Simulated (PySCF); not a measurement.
# AlI: what the fields show

```yaml
atoms:
  - { symbol: Al, position_ang: [0.0000, 0.0000, -2.1095] }
  - { symbol: I, position_ang: [0.0000, 0.0000, 0.4485] }
```

Core potentials replace the inner electrons of I.

These are results of PBE0/def2-TZVPP, non-relativistic Hamiltonian with scalar-relativistic core potentials where named, at a bond length of 2.558 Å (PySCF), not measurements.

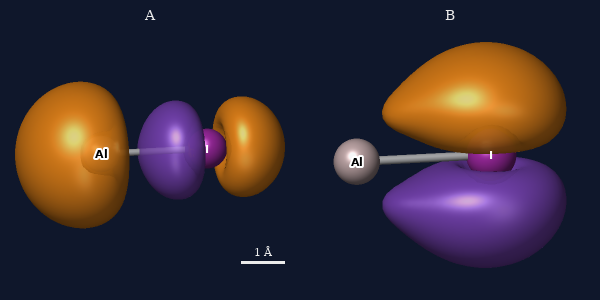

Figure 1. Two frontier orbitals, each drawn at the value that holds 80 % of its norm (orange and purple are the two phases), in no order; of a degenerate pair one member is drawn.

Question: Label each orbital by symmetry, say whether it is occupied, and order them by energy.

Answer: Orbital B: π, occupied, −7.72 eV; mainly on I (95 %).
Orbital A: σ, occupied, −6.76 eV; shared between the atoms (Al 65 %, I 35 %).

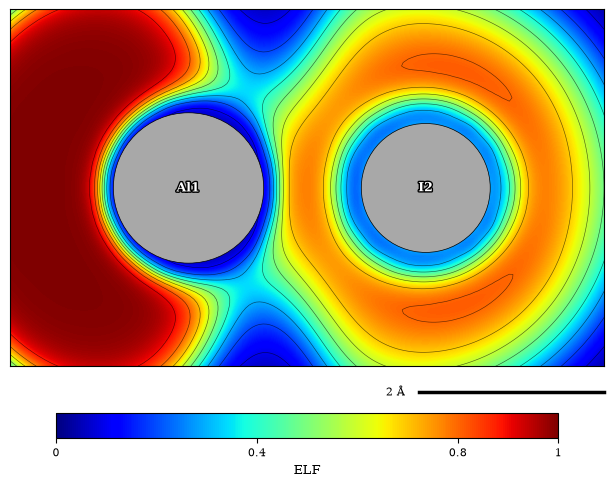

Figure 2. ELF on a plane that holds the molecular axis. Grey discs cover the atomic cores.

Question: What does the map show?

Answer: The plane passes through Al and I nuclei. Al–I (2.56 Å): the ELF peaks at about 0.75 in the valence shell of I, 1.3 Å from its nucleus, and is about 0.75 at the midpoint. The ELF also peaks beside I2, away from the bonds: lone-pair regions.

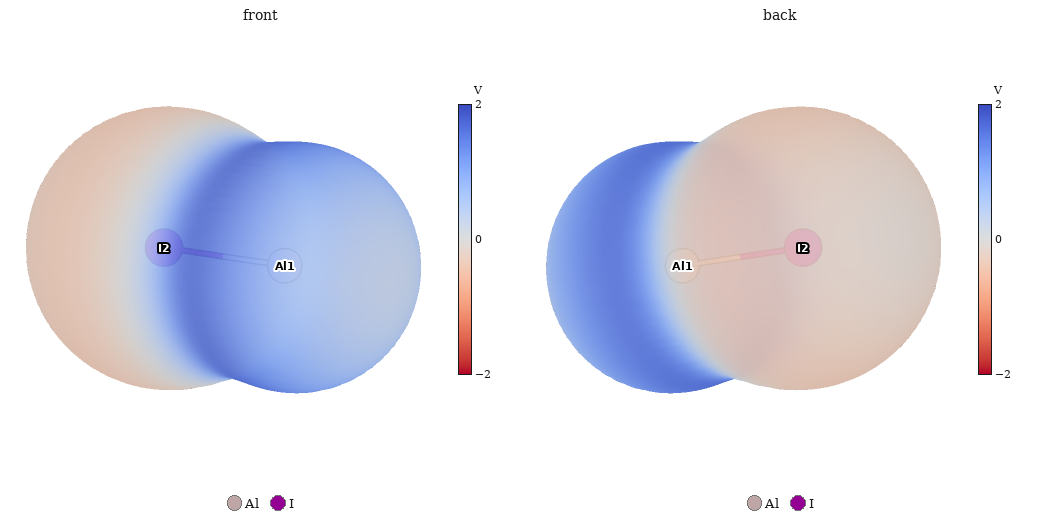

Figure 3. The electrostatic potential painted on the density surface at 0.002 e/bohr³, seen from the front and from behind; the colour scale runs from red (negative) to blue (positive).

Question: Describe the electrostatic potential map.

Answer: The most negative region (about −0.4 V) lies over I2, the most positive (about +1.6 V) over Al1.
